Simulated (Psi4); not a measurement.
**Run report: SiHCl₂, field calculation**

System: SiHCl₂, multiplicity 2, SMILES Cl[SiH]Cl.
Method: B97-2/cc-pVTZ-F12, UKS, dispersion D3(BJ)+ATM, in an applied electric field (Psi4 1.11).

The geometry comes from this level: PBE0-D4/def2-TZVP.

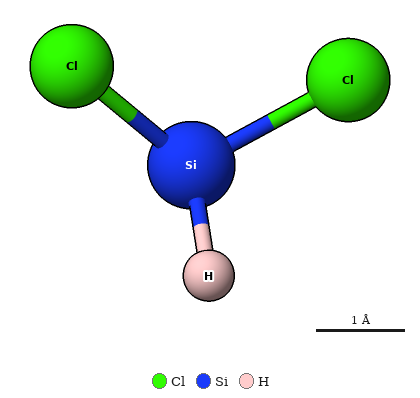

The input geometry (ball-and-stick view, seen at a tilt).

The input (input.in)
```
memory 1600 mb

molecule {
  0 2
  Cl    -3.11162304     0.33599330     1.68072242
  Si     0.35451262    -0.78272456     0.37794522
  Cl     0.47413228    -0.53157996    -3.48030860
  H      2.28316710     0.97831121     1.42182994
  units au
  symmetry c1
  no_reorient
  no_com
}

set globals {
  basis cc-pVTZ-F12
  reference uks
  perturb_h true
  perturb_with dipole
  perturb_dipole [0.0, 0.0, 0.02]
  d_convergence 0.0001
  maxiter 80
}

e, wfn = energy("b97-2-d3bjatm", return_wfn=True)
print_variables()
```

Machine: 1 thread of INTEL XEON PLATINUM @ 2.30GHz (Emerald Rapids), 24 GiB of memory available, shared host.

Launch command:
```bash
psi4 -i input.in -o input.out -n 1
```

Log
```
Psi4 1.11 release

   => Loading Basis Set <=

    Name: CC-PVTZ-F12
    Role: ORBITAL
    Keyword: BASIS

   => B97-2-D3(BJ)ATM: Empirical Dispersion <=

        s6 =       1.000000
        s8 =       0.944800
        a1 =       0.000000
        a2 =       5.460300
        s9 =       1.000000

         ---------------------------------------------------------
                                   SCF
                              UKS Reference
                        1 Threads,   1525 MiB Core
         ---------------------------------------------------------

  ==> Geometry <==

    Molecular point group: c1
    Full point group: C1

    Geometry (in Bohr), charge = 0, multiplicity = 2:

       Center              X                  Y                   Z               Mass
    ------------   -----------------  -----------------  -----------------  -----------------
         CL          -3.111623040000     0.335993300000     1.680722420000    34.968852682000
         SI           0.354512620000    -0.782724560000     0.377945220000    27.976926534650
         CL           0.474132280000    -0.531579960000    -3.480308600000    34.968852682000
         H            2.283167100000     0.978311210000     1.421829940000     1.007825032230

  Running in c1 symmetry.

  Rotational constants: A =      0.28419  B =      0.08329  C =      0.06716 [cm^-1]
  Rotational constants: A =   8519.81807  B =   2496.92973  C =   2013.27480 [MHz]
  Nuclear repulsion =  179.359625288214005

  Charge       = 0
  Multiplicity = 2
  Electrons    = 49
  Nalpha       = 25
  Nbeta        = 24

  ==> Algorithm <==

  SCF Algorithm Type is DF.
  DIIS enabled.
  MOM disabled.
  Fractional occupation disabled.
  Guess Type is SAD.
  Energy threshold   = 1.00e-06
  Density threshold  = 1.00e-04
  Integral threshold = 1.00e-12

  ==> Primary Basis <==

  Basis Set: CC-PVTZ-F12
    Blend: CC-PVTZ-F12
    Number of shells: 68
    Number of basis functions: 204
    Number of Cartesian functions: 235
    Spherical Harmonics?: true
    Max angular momentum: 3

  ==> DFT Potential <==

   => LibXC <=

    Version 7.1.2

   => Composite Functional: B97-2-D3BJATM <=

    B97-2-d3bjatm Hyb-GGA Exchange-Correlation Functional

    Deriv               =              1
    GGA                 =           TRUE
    Meta                =          FALSE

    Exchange Hybrid     =           TRUE
    MP2 Hybrid          =          FALSE

   => Exchange-Correlation Functionals <=

    1.0000       Becke 97-2

   => Exact (HF) Exchange <=

    0.2100               HF

   => LibXC Density Thresholds  <==

    XC_HYB_GGA_XC_B97_2:  1.00E-14

   => Molecular Quadrature <=

    Radial Scheme          =       TREUTLER
    Pruning Scheme         =           NONE
    Nuclear Scheme         =       TREUTLER

    Blocking Scheme        =         OCTREE
    BS radius alpha        =              1
    Pruning alpha          =              1
    Radial Points          =             75
    Spherical Points       =            302
    Total Points           =          88628
    Total Blocks           =            742
    Max Points             =            256
    Max Functions          =            195
    Weights Tolerance      =       1.00E-15

   => Loading Basis Set <=

    Name: (CC-PVTZ-F12 AUX)
    Role: JKFIT
    Keyword: DF_BASIS_SCF

  ==> Integral Setup <==

  DFHelper Memory: AOs need 0.161 GiB; user supplied 0.735 GiB.
  SCF_SUBTYPE=INCORE selected. In-core MEM_DF algorithm will be used.
  Using in-core AOs.

  ==> MemDFJK: Density-Fitted J/K Matrices <==

    J tasked:                   Yes
    K tasked:                   Yes
    wK tasked:                   No
    Memory [MiB]:               753
    Algorithm:                 Core
    Schwarz Cutoff:           1E-12
    Mask sparsity (%):       3.4650
    Fitting Condition:        1E-10

   => Auxiliary Basis Set <=

  Basis Set: (CC-PVTZ-F12 AUX)
    Blend: CC-PVQZ-JKFIT
    Number of shells: 133
    Number of basis functions: 495
    Number of Cartesian functions: 639
    Spherical Harmonics?: true
    Max angular momentum: 5

  Cached 100.0% of DFT collocation blocks in 0.382 [GiB].

  Perturbing V by 0.020000 mu(z).
  Minimum eigenvalue in the overlap matrix is 2.1399923897E-04.
  Reciprocal condition number of the overlap matrix is 2.8242142069E-05.
    Using symmetric orthogonalization.

  ==> Pre-Iterations <==

  SCF Guess: Superposition of Atomic Densities via on-the-fly atomic UHF (no occupation information).

   -------------------------
    Irrep   Nso     Nmo
   -------------------------
     A        204     204
   -------------------------
    Total     204     204
   -------------------------

  ==> Iterations <==

                           Total Energy        Delta E     RMS |[F,P]|

   @DF-UKS iter SAD: -1210.52732569957652   -1.21053e+03   0.00000e+00
   @DF-UKS iter   1: -1210.66140990840563   -1.34084e-01   2.50982e-03 DIIS/ADIIS
   @DF-UKS iter   2: -1210.67433525147885   -1.29253e-02   1.94308e-03 DIIS/ADIIS
   @DF-UKS iter   3: -1210.73007321169098   -5.57380e-02   5.36567e-04 DIIS/ADIIS
   @DF-UKS iter   4: -1210.73542245199701   -5.34924e-03   1.07981e-04 DIIS/ADIIS
   @DF-UKS iter   5: -1210.73567696746113   -2.54515e-04   2.75619e-05 DIIS
   @DF-UKS iter   6: -1210.73569546827093   -1.85008e-05   8.39571e-06 DIIS
   @DF-UKS iter   7: -1210.73569702010286   -1.55183e-06   3.14092e-06 DIIS
   @DF-UKS iter   8: -1210.73569728572897   -2.65626e-07   9.67056e-07 DIIS
  Energy and wave function converged.

  ==> Post-Iterations <==

   Electrons on quadrature grid:
      Nalpha   =   24.9999968722 ; deviation = -3.128e-06
      Nbeta    =   23.9999985609 ; deviation = -1.439e-06
      Ntotal   =   48.9999954331 ; deviation = -4.567e-06

   @Spin Contamination Metric:   2.314025541E-03
   @S^2 Expected:                7.500000000E-01
   @S^2 Observed:                7.523140255E-01
   @S   Expected:                5.000000000E-01
   @S   Observed:                5.000000000E-01

    Orbital Energies [Eh]
    ---------------------

    Alpha Occupied:

       1A   -101.559362     2A   -101.522096     3A    -66.193228
       4A     -9.527674     5A     -9.488134     6A     -7.277122
       7A     -7.272763     8A     -7.272145     9A     -7.238517
      10A     -7.233307    11A     -7.232145    12A     -5.380527
      13A     -3.728861    14A     -3.727050    15A     -3.724963
      16A     -0.872473    17A     -0.822225    18A     -0.549247
      19A     -0.433649    20A     -0.412369    21A     -0.390571
      22A     -0.360256    23A     -0.332264    24A     -0.318692
      25A     -0.240358

    Alpha Virtual:

      26A     -0.096360    27A     -0.051424    28A     -0.017572
      29A     -0.009684    30A      0.008219    31A      0.018059
      32A      0.030259    33A      0.049723    34A      0.059037
      35A      0.064771    36A      0.112624    37A      0.130725
      38A      0.138792    39A      0.152324    40A      0.157585
      41A      0.167758    42A      0.175178    43A      0.184709
      44A      0.188711    45A      0.201949    46A      0.220766
      47A      0.244289    48A      0.261598    49A      0.278419
      50A      0.313640    51A      0.324090    52A      0.333348
      53A      0.345691    54A      0.347986    55A      0.369040
      56A      0.383638    57A      0.410117    58A      0.416953
      59A      0.439367    60A      0.465546    61A      0.467201
      62A      0.499932    63A      0.517477    64A      0.544208
      65A      0.567592    66A      0.573612    67A      0.596118
      68A      0.601154    69A      0.645938    70A      0.686792
      71A      0.716614    72A      0.718788    73A      0.741929
      74A      0.772725    75A      0.790763    76A      0.821647
      77A      0.845434    78A      0.852845    79A      0.887493
      80A      0.892563    81A      0.901655    82A      0.926109
      83A      0.954382    84A      0.997211    85A      1.031412
      86A      1.049879    87A      1.068325    88A      1.080845
      89A      1.100590    90A      1.104058    91A      1.116692
      92A      1.141148    93A      1.156319    94A      1.160659
      95A      1.178199    96A      1.203877    97A      1.221570
      98A      1.237071    99A      1.257111   100A      1.284396
     101A      1.296535   102A      1.349205   103A      1.367702
     104A      1.375515   105A      1.411161   106A      1.471876
     107A      1.492880   108A      1.510092   109A      1.534749
     110A      1.549497   111A      1.559561   112A      1.641107
     113A      1.675534   114A      1.694589   115A      1.707351
     116A      1.714891   117A      1.739188   118A      1.806068
     119A      1.849914   120A      1.882558   121A      1.905478
     122A      2.042615   123A      2.058172   124A      2.229159
     125A      2.247266   126A      2.270294   127A      2.331284
     128A      2.357764   129A      2.370134   130A      2.396831
     131A      2.427096   132A      2.489867   133A      2.497545
     134A      2.523388   135A      2.623518   136A      2.633529
     137A      2.720389   138A      2.808186   139A      2.920342
     140A      2.949259   141A      3.101634   142A      3.111245
     143A      3.148422   144A      3.158507   145A      3.177775
     146A      3.186576   147A      3.195115   148A      3.201080
     149A      3.243310   150A      3.255501   151A      3.265007
     152A      3.280463   153A      3.337930   154A      3.362200
     155A      3.673964   156A      4.012803   157A      4.159384
     158A      4.398020   159A      4.409671   160A      4.449260
     161A      4.459889   162A      4.578972   163A      4.604432
     164A      4.624989   165A      4.655027   166A      4.837292
     167A      4.930299   168A      5.045476   169A      5.098330
     170A      5.573945   171A      5.602166   172A      5.627115
     173A      5.640958   174A      5.711314   175A      6.109048
     176A      6.291461   177A      7.674108   178A      9.160255
     179A      9.186958   180A      9.190692   181A      9.390651
     182A      9.428682   183A      9.867362   184A     17.659150
     185A     17.852555   186A     17.854426   187A     21.194803
     188A     21.199272   189A     21.235601   190A     21.240410
     191A     21.285199   192A     21.300130   193A     21.323586
     194A     21.327895   195A     21.341147   196A     21.366997
     197A     22.787562   198A     22.928635   199A     27.149607
     200A     27.172921   201A     27.190175   202A     27.228476
     203A     27.518479   204A     27.613634

    Beta Occupied:

       1A   -101.558560     2A   -101.521069     3A    -66.189957
       4A     -9.527090     5A     -9.487425     6A     -7.275882
       7A     -7.271682     8A     -7.271312     9A     -7.236980
      10A     -7.231610    11A     -7.231305    12A     -5.377569
      13A     -3.725283    14A     -3.723069    15A     -3.720961
      16A     -0.867158    17A     -0.816033    18A     -0.531698
      19A     -0.424706    20A     -0.405921    21A     -0.379609
      22A     -0.354712    23A     -0.321672    24A     -0.316009

    Beta Virtual:

      25A     -0.138573    26A     -0.077099    27A     -0.039296
      28A     -0.000097    29A      0.008517    30A      0.020616
      31A      0.028851    32A      0.042700    33A      0.064137
      34A      0.069620    35A      0.073320    36A      0.119143
      37A      0.133853    38A      0.145313    39A      0.155871
      40A      0.162318    41A      0.171974    42A      0.179612
      43A      0.190509    44A      0.198882    45A      0.215311
      46A      0.229326    47A      0.255962    48A      0.267369
      49A      0.284336    50A      0.316110    51A      0.326631
      52A      0.338855    53A      0.348552    54A      0.355954
      55A      0.373630    56A      0.389439    57A      0.413157
      58A      0.422566    59A      0.441781    60A      0.467495
      61A      0.470918    62A      0.503717    63A      0.519549
      64A      0.548814    65A      0.572370    66A      0.576237
      67A      0.600138    68A      0.606514    69A      0.651951
      70A      0.689196    71A      0.719976    72A      0.724774
      73A      0.751278    74A      0.780194    75A      0.798968
      76A      0.828368    77A      0.851418    78A      0.856288
      79A      0.893003    80A      0.899775    81A      0.911988
      82A      0.928767    83A      0.959658    84A      1.007700
      85A      1.039770    86A      1.055510    87A      1.075441
      88A      1.083506    89A      1.103063    90A      1.105457
      91A      1.121996    92A      1.145276    93A      1.159581
      94A      1.163377    95A      1.182027    96A      1.206466
      97A      1.226329    98A      1.243059    99A      1.260382
     100A      1.287564   101A      1.300935   102A      1.353399
     103A      1.373426   104A      1.380349   105A      1.415211
     106A      1.475348   107A      1.496747   108A      1.517614
     109A      1.539539   110A      1.553378   111A      1.564194
     112A      1.643125   113A      1.681964   114A      1.700056
     115A      1.711500   116A      1.717757   117A      1.741872
     118A      1.814822   119A      1.854349   120A      1.888529
     121A      1.911517   122A      2.048307   123A      2.063772
     124A      2.241054   125A      2.259597   126A      2.289106
     127A      2.346348   128A      2.369855   129A      2.387534
     130A      2.413290   131A      2.438623   132A      2.500137
     133A      2.510489   134A      2.532505   135A      2.636757
     136A      2.643585   137A      2.729433   138A      2.815012
     139A      2.924967   140A      2.956206   141A      3.105168
     142A      3.114709   143A      3.153219   144A      3.162838
     145A      3.180435   146A      3.190075   147A      3.198569
     148A      3.205707   149A      3.246615   150A      3.259608
     151A      3.270623   152A      3.283522   153A      3.343815
     154A      3.369686   155A      3.693726   156A      4.016073
     157A      4.166491   158A      4.399259   159A      4.410988
     160A      4.450937   161A      4.461655   162A      4.580756
     163A      4.605307   164A      4.627320   165A      4.655861
     166A      4.840620   167A      4.933330   168A      5.058772
     169A      5.110280   170A      5.577085   171A      5.605100
     172A      5.630489   173A      5.649630   174A      5.715756
     175A      6.111444   176A      6.294526   177A      7.687299
     178A      9.166758   179A      9.192823   180A      9.196584
     181A      9.394415   182A      9.432231   183A      9.873746
     184A     17.667003   185A     17.854727   186A     17.856523
     187A     21.196082   188A     21.200666   189A     21.237320
     190A     21.242226   191A     21.287003   192A     21.301140
     193A     21.325598   194A     21.329627   195A     21.342266
     196A     21.368701   197A     22.789062   198A     22.930255
     199A     27.151737   200A     27.173811   201A     27.193117
     202A     27.229468   203A     27.520179   204A     27.615403

    Final Occupation by Irrep:
              A
    DOCC [    24 ]
    SOCC [     1 ]
    NA   [    25 ]
    NB   [    24 ]

  @DF-UKS Final Energy: -1210.73569728572897

   => Energetics <=

    Nuclear Repulsion Energy =            179.3596252882140050
    One-Electron Energy =               -2030.8574396848684955
    Two-Electron Energy =                 702.8224743074152912
    DFT Exchange-Correlation Energy =     -62.0298346169370305
    Empirical Dispersion Energy =          -0.0305225795528124
    VV10 Nonlocal Energy =                  0.0000000000000000
    Total Energy =                      -1210.7356972857292021

  UHF NO Occupations:
  HONO-2 :   23  A 1.9998776
  HONO-1 :   24  A 1.9991762
  HONO-0 :   25  A 1.0000000
  LUNO+0 :   26  A 0.0008238
  LUNO+1 :   27  A 0.0001224
  LUNO+2 :   28  A 0.0000812
  LUNO+3 :   29  A 0.0000571

Computation Completed

Properties will be evaluated at   0.000000,   0.000000,   0.000000 [a0]

Properties computed using the SCF density matrix

 Multipole Moments:

 ------------------------------------------------------------------------------------
     Multipole            Electronic (a.u.)      Nuclear  (a.u.)        Total (a.u.)
 ------------------------------------------------------------------------------------

 L = 1.  Multiply by 2.5417464519 to convert [e a0] to [Debye]
 Dipole X            :         38.0384489          -37.5909991            0.4474498
 Dipole Y            :         13.2026798          -13.3048058           -0.1021261
 Dipole Z            :         22.8326599          -23.8799020           -1.0472421
 Magnitude           :                                                    1.1433972

 ------------------------------------------------------------------------------------

	total time  =          9 seconds =       0.15 minutes

  Variable Map:
  ----------------------------------------------------------------------------
  "B97-2-D3(BJ)ATM DISPERSION CORRECTION ENERGY" =>      -0.030522579553
  "CURRENT ENERGY"                               =>   -1210.735697285729
  "CURRENT REFERENCE ENERGY"                     =>   -1210.735697285729
  "DD SOLVATION ENERGY"                          =>       0.000000000000
  "DFT FUNCTIONAL TOTAL ENERGY"                  =>   -1210.705174706176
  "DFT TOTAL ENERGY"                             =>   -1210.735697285729
  "DFT VV10 ENERGY"                              =>       0.000000000000
  "DFT XC ENERGY"                                =>     -62.029834616937
  "DISPERSION CORRECTION ENERGY"                 =>      -0.030522579553
  "GRID ELECTRONS ALPHA"                         =>      24.999996872174
  "GRID ELECTRONS BETA"                          =>      23.999998560907
  "GRID ELECTRONS TOTAL"                         =>      48.999995433081
  "NUCLEAR REPULSION ENERGY"                     =>     179.359625288214
  "ONE-ELECTRON ENERGY"                          =>   -2030.857439684868
  "PCM POLARIZATION ENERGY"                      =>       0.000000000000
  "PE ENERGY"                                    =>       0.000000000000
  "SCF ITERATION ENERGY"                         =>   -1210.735697285729
  "SCF ITERATIONS"                               =>       8.000000000000
  "SCF TOTAL ENERGY"                             =>   -1210.735697285729
  "TWO-ELECTRON ENERGY"                          =>     702.822474307415
  "XC GRID RADIAL POINTS"                        =>      75.000000000000
  "XC GRID SPHERICAL POINTS"                     =>     302.000000000000
  "XC GRID TOTAL POINTS"                         =>   88628.000000000000

  Array Variable Map:
  ----------------------------------------------------------------------------
  "CURRENT DIPOLE"                               =>       0.447449780406 ... -1.047242105780 1 by 3
  "SCF DIPOLE"                                   =>       0.447449780406 ... -1.047242105780 1 by 3
  "SCF TOTAL ENERGIES"                           =>   -1210.527325699577 ... -1210.735697285729 1 by 9

    Psi4 run time: 0:00:09.59
```

Key numbers

```json
{"quantity": "outcome", "value": "converged"}
{"quantity": "total energy", "value": "−1210.735697 hartree"}
{"quantity": "dispersion energy", "value": "−0.030523 hartree"}
{"quantity": "basis functions", "value": "204"}
{"quantity": "⟨S²⟩", "value": "0.752"}
{"quantity": "dipole moment", "value": "2.91 D"}
{"quantity": "wall time", "value": "11 s"}
{"quantity": "peak memory", "value": "0.85 GiB"}
```

Notes

Settings chosen away from the usual ones: d_convergence set to 0.0001. These settings are looser than, or depart from, a standard set-up, so the numbers are not reference values for this system.
